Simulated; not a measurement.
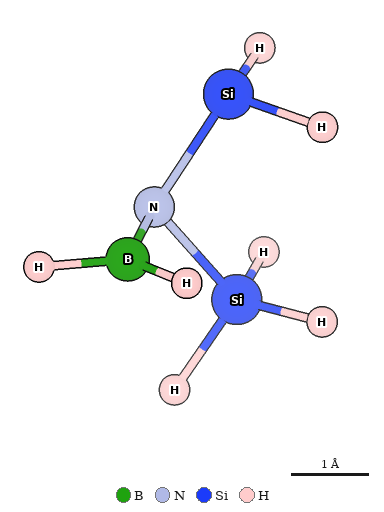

BSi$_{2}$NH$_{7}$ (multiplicity 2) (coarse preliminary run), before the relaxation. A ball-and-stick model, seen from a free direction.

The start comes from a force field.

Computed with an electronic-structure code, UKS PBE-D4/def2-SVP.

Input
```yaml
crystal:
  periodic: [false, false, false]
  atoms:
    - {symbol: B, position_ang: [-0.079500, 1.536300, 0.555700]}
    - {symbol: N, position_ang: [-0.712200, 0.184300, 0.341000]}
    - {symbol: Si, position_ang: [-1.183100, 0.026200, -1.401800]}
    - {symbol: Si, position_ang: [0.658400, -0.994700, 0.688400]}
    - {symbol: H, position_ang: [-0.624400, 2.307000, 1.306500]}
    - {symbol: H, position_ang: [0.820600, 1.959000, -0.066900]}
    - {symbol: H, position_ang: [-1.705100, -1.302400, -1.625000]}
    - {symbol: H, position_ang: [0.074300, 0.227100, -2.246300]}
    - {symbol: H, position_ang: [0.077100, -2.349400, 0.510700]}
    - {symbol: H, position_ang: [1.004900, -0.879300, 2.120100]}
    - {symbol: H, position_ang: [1.734500, -0.770900, -0.161900]}
basis:
  gaussian: {orbitals: def2-SVP}
magnetization: {spin_polarized: true, initial_magnetization: 1}
hamiltonian: {xc: pbe, dispersion: d4}
relax: {f_tol: 0.03, max_steps: 200}
```

Command:
```bash
dft run in.yaml --threads 4 --pin off --events-out ev --progress --plain --max-ram 10444MiB
```

> What does the optimiser find from here?

The atom that moves furthest after the best rigid fit is H8 (1.83 Å). Largest moves by element: H 1.83 Å, N 0.63 Å, Si 0.34 Å, B 0.18 Å. Among the contacts that change: Si4–H11 1.390 → 1.503 Å, B1–N2 1.508 → 1.424 Å, Si3–H7 1.445 → 1.511 Å, N2–Si4 1.841 → 1.793 Å. Among the angles between lasting bonds that change: B1–N2–Si4 103.6° → 119.3°, B1–N2–Si3 108.9° → 120.8°, Si3–N2–Si4 108.6° → 119.8°. Over 18 accepted moves (20 points after the start) the energy falls by 33.9 kcal/mol. Largest force component: 2.9 eV/Å at the start, 0.023 eV/Å at the end. The line search rejected the trial steps at points 12, 18 of the run, counted from 0. Cost: 35 s on 4 threads of Arm Neoverse V1 (shared host).

Step by step:

| step | E − E(0), kcal/mol | largest force component, eV/Å | note |
| --- | --- | --- | --- |
| 0 | 0.00 | 2.9047 |  |
| 1 | -6.01 | 1.1004 |  |
| 2 | -9.61 | 0.5627 |  |
| 3 | -11.82 | 0.2738 |  |
| 4 | -14.31 | 0.3675 |  |
| 5 | -17.72 | 0.5290 |  |
| 6 | -21.73 | 0.5591 |  |
| 7 | -25.95 | 0.5575 |  |
| 8 | -29.52 | 0.4265 |  |
| 9 | -31.91 | 0.3078 |  |
| 10 | -33.16 | 0.1373 |  |
| 11 | -33.54 | 0.0724 |  |
| 12 | -32.85 | 0.6280 | rejected |
| 13 | -33.65 | 0.0343 |  |
| 14 | -33.73 | 0.0645 |  |
| 15 | -33.79 | 0.1386 |  |
| 16 | -33.82 | 0.1010 |  |
| 17 | -33.86 | 0.0332 |  |
| 18 | -33.83 | 0.1428 | rejected |
| 19 | -33.87 | 0.0160 |  |
| 20 | -33.87 | 0.0233 |  |

Final geometry:

```xyz
11

B     0.0571    1.5574    0.4344
N    -0.1773    0.2158    0.0179
Si   -1.4054   -0.1550   -1.2236
Si    0.7588   -1.1146    0.7722
H    -0.5761    2.4691   -0.0706
H     0.8938    1.7819    1.2939
H    -0.9441   -1.3709   -1.9932
H    -1.5629    1.0362   -2.1315
H    -0.0715   -2.3666    0.6979
H     1.0512   -0.7742    2.2022
H     2.0419   -1.3359    0.0208
```

The end point in the same view:

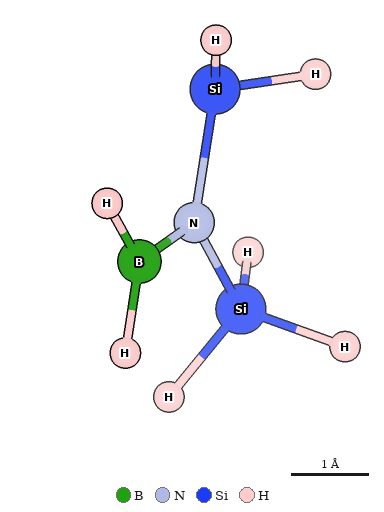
